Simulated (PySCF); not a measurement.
# C$_{2}$H$_{8}$O$_{3}$Si$_{3}$ (SMILES O[Si](O)(C#C[SiH3])O[SiH3]): what the fields show

Input file:

```
{"job": {"kind": "uv", "xc": "wB97X-D", "basis": "def2-SVPD", "nstates": 8, "ntriplets": 3}, "charge": 0, "multiplicity": 1}
O      1.105654    -1.729221     1.632053
Si     0.859629    -0.193924     1.181089
O      1.076815     0.741290     2.494898
C     -0.825775     0.042209     0.441299
C     -1.907251     0.202760    -0.076331
Si    -3.559484     0.427273    -0.872650
O      1.952052     0.195052     0.049952
Si     2.651167    -0.155458    -1.367951
H      0.884568    -1.988768     2.521552
H      1.153948     1.685128     2.397753
H     -4.569652    -0.215189    -0.026106
H     -3.830197     1.864351    -0.984255
H     -3.521747    -0.193317    -2.199976
H      1.654317     0.049019    -2.419842
H      3.743236     0.814631    -1.426875
H      3.125120    -1.536893    -1.356021
```

Run with:

```sh
OMP_NUM_THREADS=1 python probes_run.py task.json out
```

Geometry: GFN2-xTB.

Computed with wB97X-D/def2-SVPD, SCF density, gas phase in PySCF.

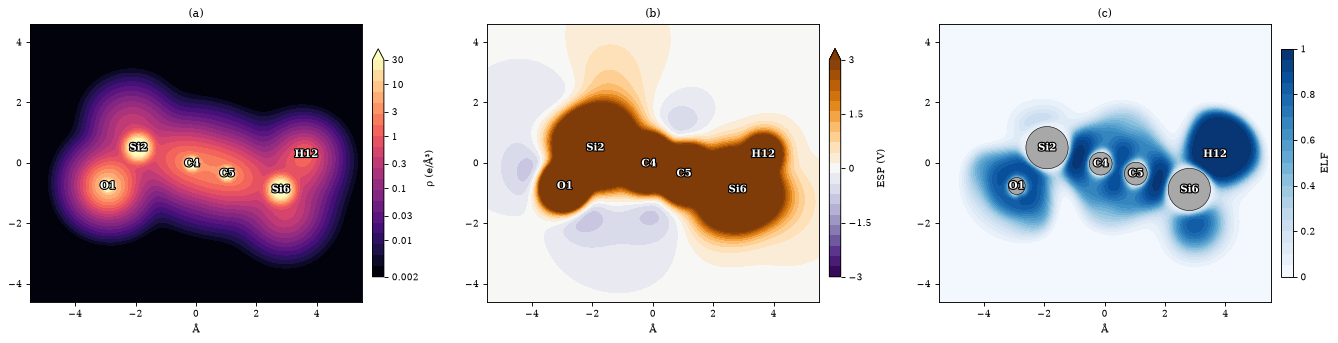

Figure 1. (a) electron density; (b) electrostatic potential; (c) electron localisation function on the plane of atoms O1, Si2 and C4. Grey discs cover the atomic cores in the ELF map.

Q: Interpret the plot.

A: The section cuts through O, Si, C and H sites.
C–C (1.21 Å): ρ is about 2.8 e/Å³ halfway; the ELF peaks at about 0.85 between the atoms; a short, multiple covalent bond.
Si–O (1.62 Å): the density is about 1.2 e/Å³ at the midpoint; the ELF peaks at about 0.90 between the atoms, as expected for a polar covalent bond.
C–Si (1.85 Å): ρ at the midpoint is about 0.94 e/Å³; the ELF peaks at about 0.95 between the atoms: a covalent bond.
Si–H (1.47 Å): the density is about 0.79 e/Å³ at the midpoint; the ELF climbs to about 1 towards the hydrogen, as it does in any bond to H.
The ELF also peaks beside O1, away from the bonds: lone-pair regions.
In this plane, outside the dense part of the molecule, the potential is most negative (−0.9 V) near O1.

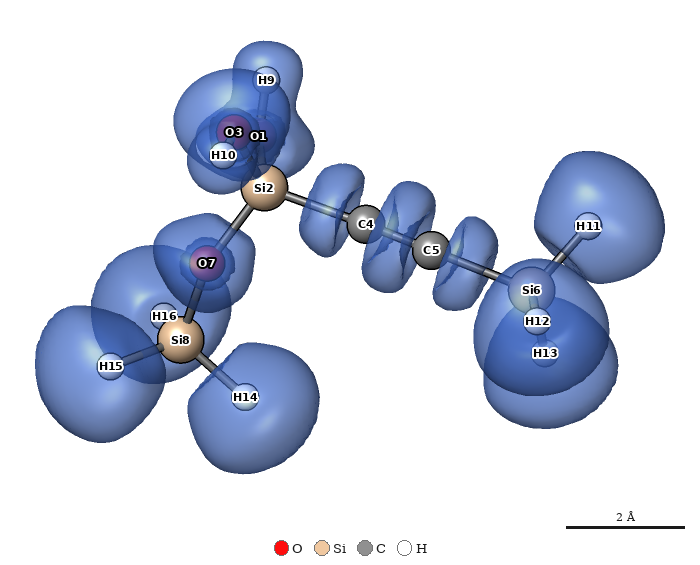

Figure 2. Isosurface of the ELF at 0.75 (blue), seen at a tilt. Only the valence region is drawn (cores and ρ < 0.01 e/Å³ removed).

Q: Describe the localisation domains.

A: At this value the surface marks out one region between bonded C–C atoms (shared pairs), two regions between bonded C–Si atoms (shared pairs), six regions around hydrogen nuclei, one region on O in which the atom's valence shell and bonds are merged and two joined regions spread over several atoms (H, O), in which their bonds and any lone pairs are merged.

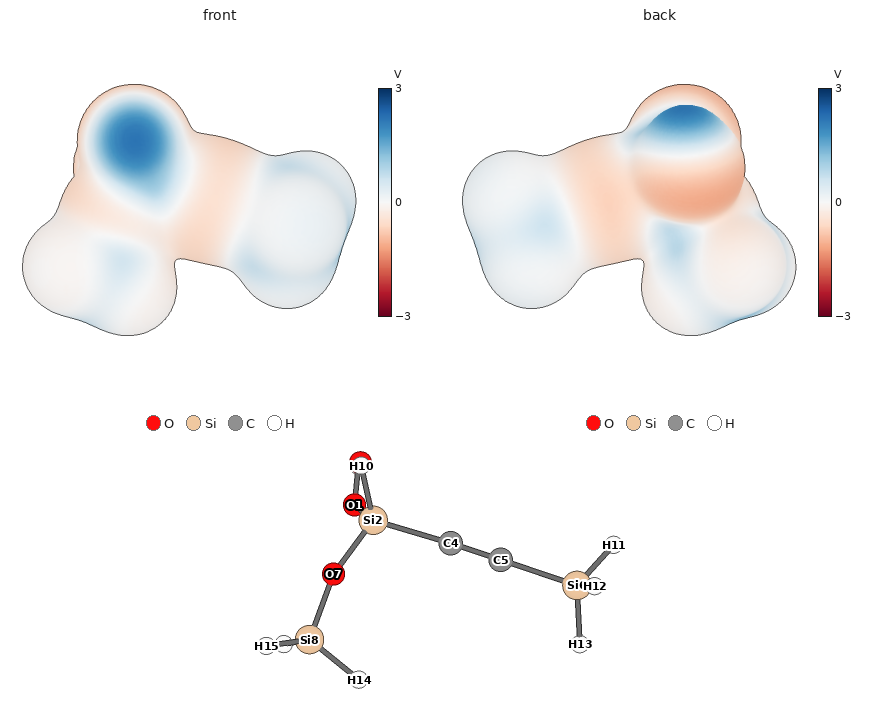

Figure 3. The electrostatic potential painted on the density surface at 0.001 e/bohr³, seen from the front and from behind; the colour scale runs from red (negative) to blue (positive). The bare structure is drawn below in the same view.

Q: Where is the surface potential most negative and most positive?

A: The most negative region (about −1.1 V, or −25 kcal/mol for a unit charge) lies over O1, the most positive (about +2.1 V, or +48 kcal/mol for a unit charge) over H9 and H10. O1 is a likely acceptor of a hydrogen bond.

Q: How polar is the molecule by this calculation?

A: Its dipole moment is 1.11 D.

The TDDFT wB97X-D/def2-SVPD run behind this (16 atoms in its input) took 2.2 min (wall time) on one thread of Arm Neoverse N1, with a peak memory of 1 GiB. The host was shared, so the time is rough.
